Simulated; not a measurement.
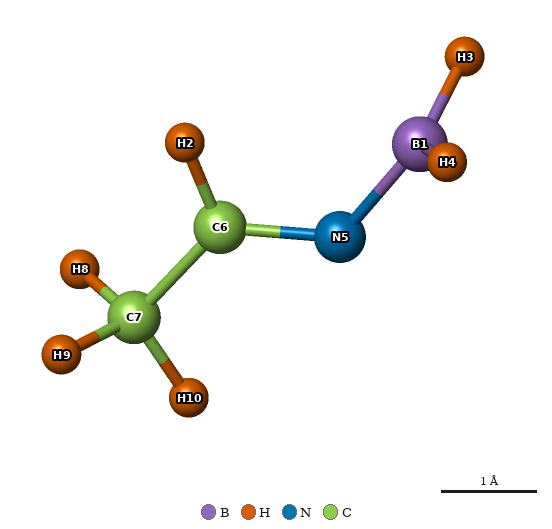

Starting structure of C2H6BN. The picture is a ball-and-stick view, seen from a free direction.

The run was meant to prepare an end point of a later path (reaction) calculation, from a guessed geometry; whether the relaxed structure still is that end point isn't judged here.

Theory: UKS LDA/def2-SVP.

The input:
```yaml
crystal:
  periodic: [false, false, false]
  atoms:
    - { symbol: B, position_ang: [0.483996, -2.047221, 0.085502] }
    - { symbol: H, position_ang: [-1.243442, -0.257278, 0.141431] }
    - { symbol: H, position_ang: [0.55437, -2.563093, 1.188443] }
    - { symbol: H, position_ang: [0.356646, -2.704377, -0.934204] }
    - { symbol: "N", position_ang: [0.676222, -0.605719, -0.029768] }
    - { symbol: C, position_ang: [-0.277016, 0.227919, 0.011644] }
    - { symbol: C, position_ang: [-0.151449, 1.693652, -0.09627] }
    - { symbol: H, position_ang: [-0.549158, 2.193155, 0.814216] }
    - { symbol: H, position_ang: [-0.760542, 2.083738, -0.940771] }
    - { symbol: H, position_ang: [0.910474, 1.979223, -0.240423] }
magnetization:
  spin_polarized: true
basis:
  gaussian: { orbitals: def2-SVP }
hamiltonian:
  xc: lda
relax:
  f_tol: 0.03
  max_steps: 50
```

Run as
```bash
dft run input.yaml --threads 2 --pin off --max-ram 3072MiB --backend cpu --events-out ev --progress --plain --runs-dir out
```

Question: What does the optimiser find from here?

Answer: The largest move after the best rigid fit is that of N5, 0.78 Å. Largest moves by element: N 0.78 Å, H 0.74 Å, C 0.43 Å, B 0.16 Å. Some distances before and after: B1–N5 1.459 → 1.348 Å, H2–C6 1.089 → 1.119 Å, N5–C6 1.267 → 1.254 Å, C6–C7 1.475 → 1.485 Å. Bond angles that change, for instance: B1–N5–C6 123.3° → 179.5°, H2–C6–N5 112.2° → 118.8°, H2–C6–C7 121.8° → 116.4°. After 8 geometry steps the energy has fallen by 79.2 kJ/mol. The largest force component goes from 2.7 to 0.015 eV/Å. The run took 6 s on 2 threads of INTEL(R) XEON(R) PLATINUM 8581C CPU @ 2.10GHz (Emerald Rapids), on a shared host, peak memory 0.15 GiB.

History of the run:

```json
{"step": "0", "E − E(0), kJ/mol": "0.00", "largest force component, eV/Å": "2.7380"}
{"step": "1", "E − E(0), kJ/mol": "-26.01", "largest force component, eV/Å": "1.5208"}
{"step": "2", "E − E(0), kJ/mol": "-45.98", "largest force component, eV/Å": "1.9286"}
{"step": "3", "E − E(0), kJ/mol": "-63.18", "largest force component, eV/Å": "1.1528"}
{"step": "4", "E − E(0), kJ/mol": "-73.48", "largest force component, eV/Å": "0.8028"}
{"step": "5", "E − E(0), kJ/mol": "-77.03", "largest force component, eV/Å": "0.6989"}
{"step": "6", "E − E(0), kJ/mol": "-78.88", "largest force component, eV/Å": "0.2588"}
{"step": "7", "E − E(0), kJ/mol": "-79.19", "largest force component, eV/Å": "0.0369"}
{"step": "8", "E − E(0), kJ/mol": "-79.19", "largest force component, eV/Å": "0.0151"}
```

Final geometry:

```xyz
10

B     0.6307   -1.9979    0.0651
H    -1.8132    0.2076    0.1771
H     1.0468   -2.4387    1.1265
H     0.8267   -2.5766   -0.9935
N    -0.0643   -0.8434    0.0622
C    -0.7012    0.2369    0.0581
C    -0.0897    1.5816   -0.0948
H    -0.3292    2.2183    0.7861
H    -0.5171    2.1033   -0.9800
H     1.0107    1.5089   -0.2070
```

After the run, drawn alike:

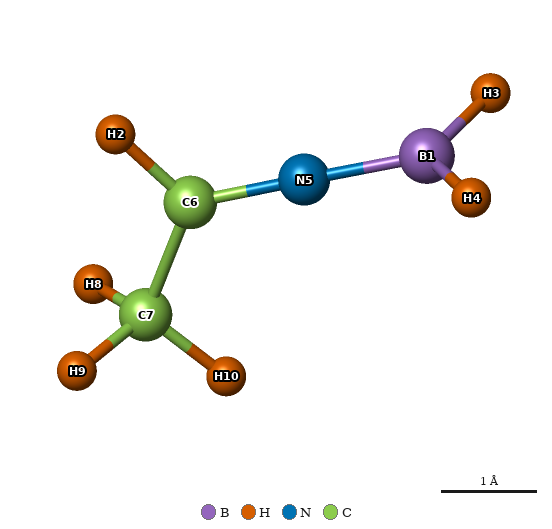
